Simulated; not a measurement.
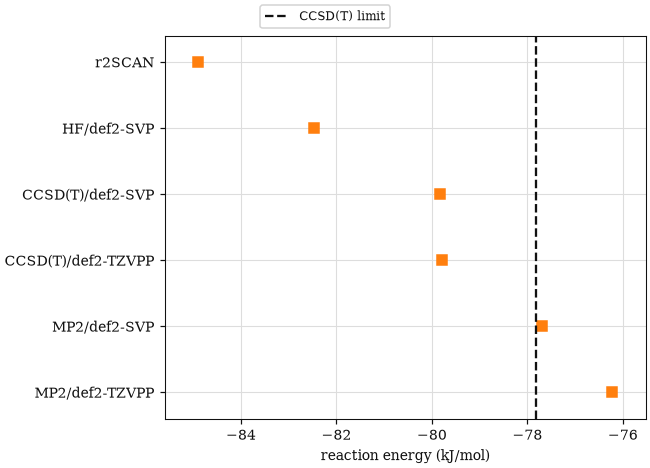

Electronic reaction energy of SiN₂H₅OCl (N[Si](N)(O)Cl) + HF (F) → SiNH₃OClF (N[Si](O)(F)Cl) + NH₃ (N) (SMILES in brackets) at several levels (functionals in def2-TZVPP unless a basis is named), isolated molecules at PBE0-D4 triple-zeta geometries, minima by their frequencies, no zero-point or thermal terms. The line is frozen-core CCSD(T) at the basis limit (MP2 extrapolated from triple and quadruple zeta, plus CCSD(T) less MP2 in a smaller set). The distance of HF/def2-SVP, CCSD(T)/def2-SVP, CCSD(T)/def2-TZVPP, MP2/def2-SVP and MP2/def2-TZVPP to the limit includes basis error.

> What do zero-point energy and temperature add?

Zero-point change 3.7 kJ/mol; at 298.15 K and 1 bar the CCSD(T) limit plus thermal terms gives an enthalpy of reaction of −75.1 and a free energy of −77.1 kJ/mol (harmonic PBE0-D4 modes, ideal gas).

> Give the values.

| level | kJ/mol | less CCSD(T) limit |
| --- | --- | --- |
| r2SCAN | −84.9 | −7.1 |
| HF/def2-SVP | −82.5 | −4.7 |
| CCSD(T)/def2-SVP | −79.8 | −2.0 |
| CCSD(T)/def2-TZVPP | −79.8 | −2.0 |
| MP2/def2-SVP | −77.7 | 0.1 |
| MP2/def2-TZVPP | −76.2 | 1.6 |
| CCSD(T) limit | −77.8 | 0.0 |
